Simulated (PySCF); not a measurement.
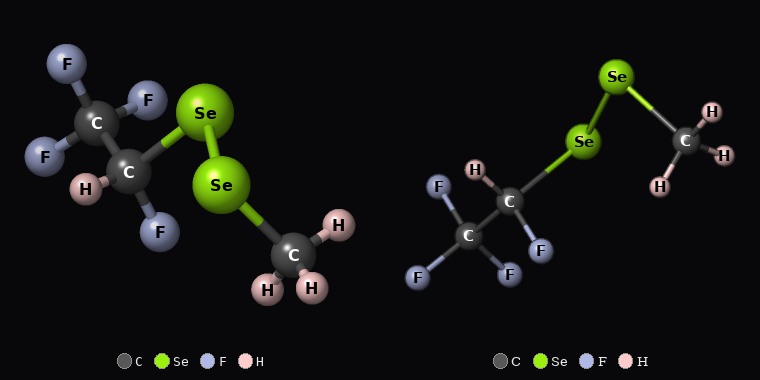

The same structure drawn twice, from different directions.

The computed structure is the end point of a GFN2-xTB optimisation. No frequency run is at hand to confirm it as a minimum.

What is the molecular formula?

C₃H₄F₄Se₂, 13 atoms: 3 carbon, 4 hydrogen, 4 fluorine and 2 selenium.

Write the SMILES.

C[Se][Se][C@H](F)C(F)(F)F

Count the bonded pairs by element.

4 C–F, 4 C–H, 2 C–Se, 1 Se–Se, 1 C–C.

The parts below concern this one geometry. Atoms keep their numbers from picture to picture.

Shape

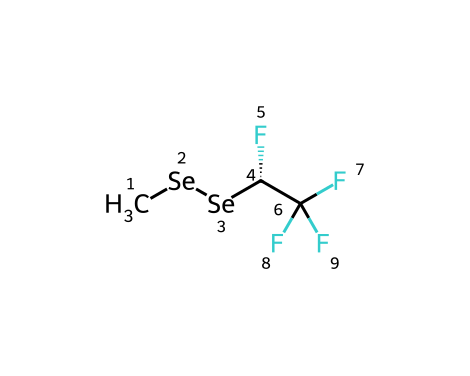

A structural formula, with wedges where it has stereocentres; small numbers name the atoms. The configuration is that of a computed structure (GFN2-xTB).

Give the R/S and E/Z labels.

C4: S.

NMR shielding

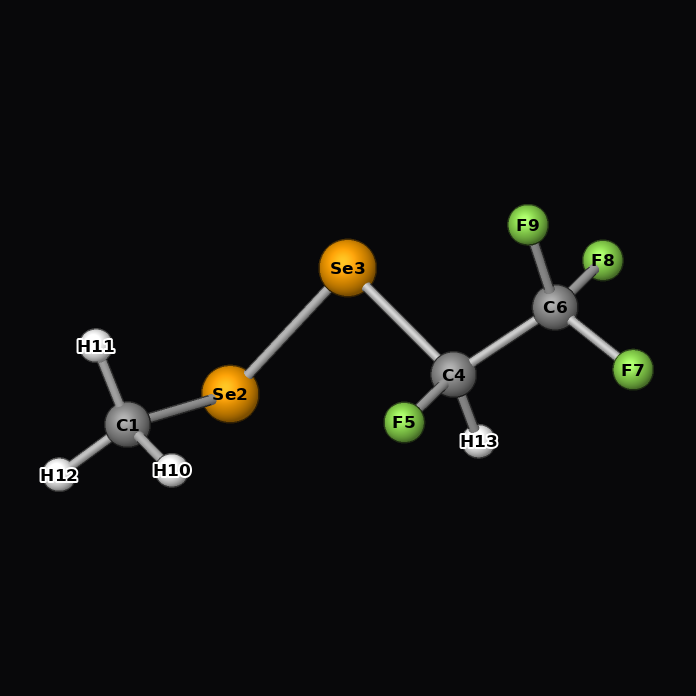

The questions are on isotropic NMR shieldings of the H atoms. No frequency run is at hand to confirm it as a minimum. Properties computed with GIAO PBE0/pcSseg-1 NMR shielding, non-relativistic, gas phase (PySCF 2.14.0).

List the isotropic NMR shieldings of the H atoms.

```csv
atom,σ (ppm)
H10,28.75
H11,29.20
H12,29.88
H13,25.69
```

Electronic properties

No frequency run is at hand to confirm it as a minimum. Method: PBE0/pcSseg-1, gas phase (PySCF 2.14.0).

What does the calculation give?

- dipole moment: 2.28 D
- HOMO energy (Kohn–Sham orbital): −7.09 eV
- LUMO energy (Kohn–Sham orbital): −1.43 eV
- HOMO–LUMO gap: 5.67 eV

Charges

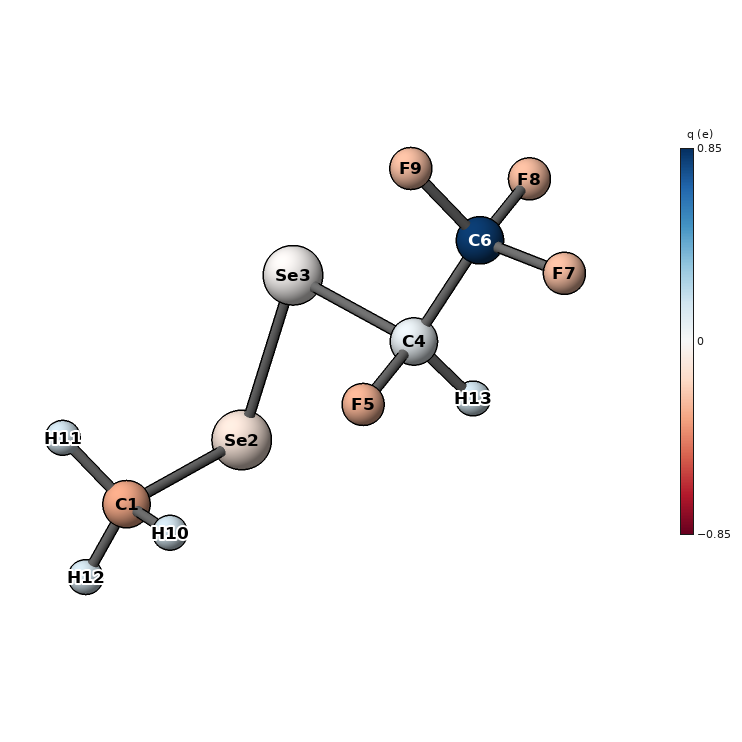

Atoms are coloured by their Mulliken charges. No frequency run is at hand to confirm it as a minimum. Properties computed with PBE0/pcSseg-1, gas phase (PySCF 2.14.0).

Which atom carries the highest charge (most positive or least negative)?

C6 (0.81 e).

And the lowest?

C1 (−0.32 e).

List the Mulliken charges.

| atom | value (e) |
| --- | --- |
| C1 | −0.32 |
| Se2 | −0.10 |
| Se3 | −0.01 |
| C4 | 0.06 |
| F5 | −0.29 |
| C6 | 0.81 |
| F7 | −0.25 |
| F8 | −0.26 |
| F9 | −0.26 |
| H10 | 0.16 |
| H11 | 0.16 |
| H12 | 0.15 |
| H13 | 0.16 |

Mulliken values depend strongly on the basis set and can even reverse the polarity of a bond. The geometry is semi-empirical. Around Se such bond lengths and angles can be off by a tenth of an ångström or more and by several degrees, and values that hang on the shape move with them.

Cost: the PBE0/pcSseg-1 NMR shielding run behind this (13 atoms in its input) needed 44 s of wall time on one thread (processor not recorded).
